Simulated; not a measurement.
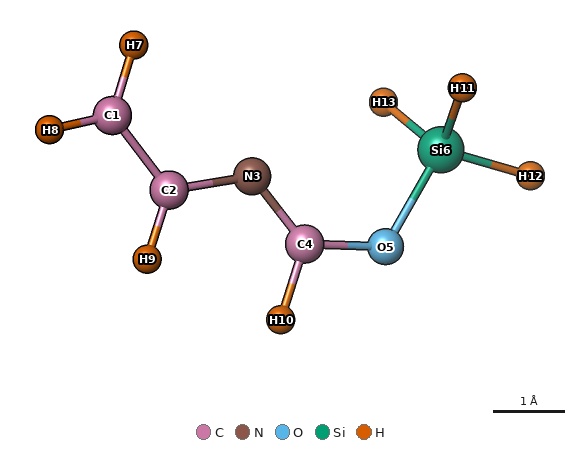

This is the input geometry for a relaxation of C₃H₇NOSi (coarse preliminary run). Style: ball-and-stick. Shown at a tilt.

The start comes from a force field.

Level of theory: RKS PBE-D4/def2-SVP.

Input
```yaml
crystal:
  periodic: [false, false, false]
  atoms:
    - {symbol: C, position_ang: [-0.093700, -2.606300, 1.081100]}
    - {symbol: C, position_ang: [-0.621700, -1.705000, 0.163500]}
    - {symbol: N, position_ang: [-0.160700, -0.428800, 0.058500]}
    - {symbol: C, position_ang: [-0.584400, 0.323700, -0.838200]}
    - {symbol: O, position_ang: [-0.303800, 1.586000, -1.091800]}
    - {symbol: Si, position_ang: [0.862700, 2.441700, -0.250500]}
    - {symbol: H, position_ang: [0.673800, -2.263800, 1.756900]}
    - {symbol: H, position_ang: [-0.492000, -3.553200, 1.136000]}
    - {symbol: H, position_ang: [-1.406500, -2.013900, -0.464800]}
    - {symbol: H, position_ang: [-1.459300, 0.012600, -1.506300]}
    - {symbol: H, position_ang: [2.180900, 1.787000, -0.406000]}
    - {symbol: H, position_ang: [0.967800, 3.806000, -0.794300]}
    - {symbol: H, position_ang: [0.457400, 2.579300, 1.170700]}
basis:
  gaussian: {orbitals: def2-SVP}
hamiltonian: {xc: pbe, dispersion: d4}
relax: {f_tol: 0.03, max_steps: 200}
```

Launched with:
```bash
dft run in.yaml --threads 4 --pin off --events-out ev --progress --plain --max-ram 10444MiB
```

Question: Predict the outcome.

Answer: The atom that moves furthest after the best rigid fit is H13 (0.33 Å). By element the largest moves are H 0.33 Å, C 0.23 Å, Si 0.21 Å, N 0.17 Å, O 0.15 Å. Some distances before and after: N3–Si6 3.063 → 2.782 Å, C1–H8 1.029 → 1.099 Å, O5–Si6 1.674 → 1.743 Å, C2–H9 1.052 → 1.112 Å. Among the angles between lasting bonds that change: N3–C4–O5 130.2° → 120.7°, O5–Si6–H12 109.7° → 101.1°, C4–O5–Si6 122.8° → 115.5°. After 7 accepted moves (8 points after the start) the energy has fallen by 51.3 kJ/mol. The largest force component goes from 3.8 to 0.0041 eV/Å. The line search rejected the trial step at point 7 of the run, counted from 0.

The structure at the end:

```xyz
13

C    -0.0213   -2.4022    1.1088
C    -0.5808   -1.6263    0.1561
N    -0.1936   -0.3084   -0.0581
C    -0.7544    0.3905   -0.9788
O    -0.3877    1.6582   -1.1916
Si    0.8738    2.2590   -0.1495
H     0.7742   -2.0031    1.7562
H    -0.3497   -3.4410    1.2530
H    -1.3839   -2.0403   -0.4921
H    -1.5611    0.0423   -1.6632
H     2.1491    1.5008   -0.3495
H     1.0228    3.6614   -0.6576
H     0.4330    2.2744    1.2812
```

The end point in the same view:

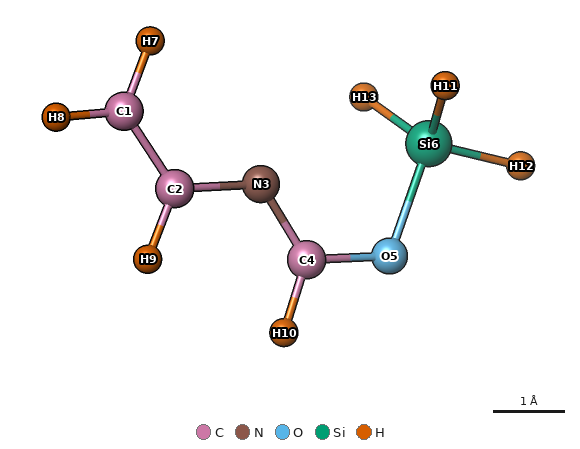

Timing: the run behind this (13 atoms in its input) took 15 s of wall time on 4 threads of Arm Neoverse V1. The host was shared, and the program was a development build.
